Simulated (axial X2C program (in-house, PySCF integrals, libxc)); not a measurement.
Run report: AtF, relativistic diatomic calculation

System: AtF, single determinant with Ω = 1 (not the lowest found). The distance is the PBE0 minimum at charge 0.
Method: expectation values, HF and Kohn-Sham, two-component X2C with atomic mean-field Coulomb and Gaunt terms, At dyall-cv3z, F dyall-av3z (cores contracted) (axial X2C program (in-house, PySCF integrals, libxc)).

Summary:

```tsv
quantity	value
outcome	converged; the levels of theory disagree widely
hardware	1 thread of Arm Neoverse V1, 24 GiB of memory available, shared host
wall time	5.9 s
peak memory	0.42 GiB
```

Input:
```
{"zs": [85, 9], "q": 0, "bas": ["dyall-cv3z", "dyall-av3z"], "r0": 2.11, "levels": ["PBE0", "HF", "BHandHLYP", "r2SCAN", "BP86"], "nst": 3}
```

The line is the task of a batch: nuclear charges, charge, bases, the levels to run, a first guess of the distance and further settings. This report covers the levels named above. The log is that of the reference distance.

Launched within a batch (the task file carries these settings):
```bash
python <driver script> task.json out
```

The program's output:
```
two-component X2C + atomic mean field  PBE0
basis functions 202  fitting functions 1093  grid points 5080
iter        total energy     max residual
   1     -22982.686649804     5.08e+01
   2     -22984.260595045     6.06e+00
   3     -22984.456544607     3.06e+00
   4     -22984.481003942     1.58e+00
   5     -22984.512902884     1.74e+00
   6     -22984.523688358     4.84e-01
   7     -22984.524852485     1.46e-01
   8     -22984.524980488     6.32e-02
   9     -22984.525022543     1.10e-02
  10     -22984.525027666     1.12e-02
  11     -22984.525029126     2.16e-03
  12     -22984.525029266     1.57e-03
  13     -22984.525029292     8.35e-04
  14     -22984.525029301     1.76e-04
  15     -22984.525029302     3.17e-05
  16     -22984.525029302     2.53e-05
  17     -22984.525029302     4.74e-06
converged
one-electron -31737.01132632  Coulomb 9009.71083153  exact exchange -106.21138902  xc functional -325.31659154  nuclear repulsion 197.28097776  atomic mean-field constant -22.97753171
```

Expectation values by level of theory:

```csv
quantity,PBE0,HF,BHandHLYP,r2SCAN,BP86
effective field for an electron dipole moment (GV/cm),−67.6,−92.7,−74.2,−71.3,−58.7
field gradient at the first nucleus (a.u.),6.23,7.42,6.35,7.02,6.32
field gradient at the second nucleus (a.u.),1.10,1.14,1.16,1.01,0.958
"A∥/gI, first nucleus (MHz)",−577,−1610,−847,−533,−267
"A∥/gI, second nucleus (MHz)",−159,−228,−190,−150,−126
```

Each column comes from one determinant with 2 or more unpaired spinors, which can mix states, in a basis with contracted cores. The levels disagree widely: A∥/gI at the first nucleus runs from −1610 to −267 MHz. They may not all have settled in the same state, and these values aren't reliable properties of the molecule.

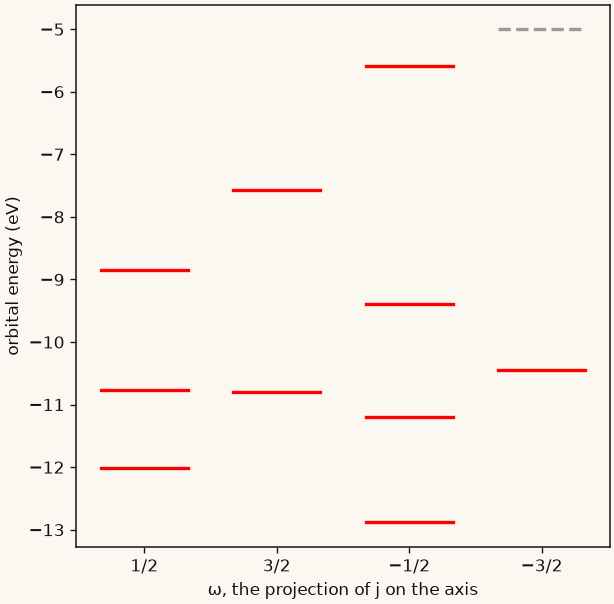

**Figure 1.** Orbital energies (PBE0) near the frontier at 2.05 Å, filled (solid) and empty (dashed). The highest filled spinor (−1/2; 66 % At p, 17 % F p) lies at −5.59 eV, the lowest empty one (−3/2; 88 % At p, 10 % F p) at −5.00 eV.
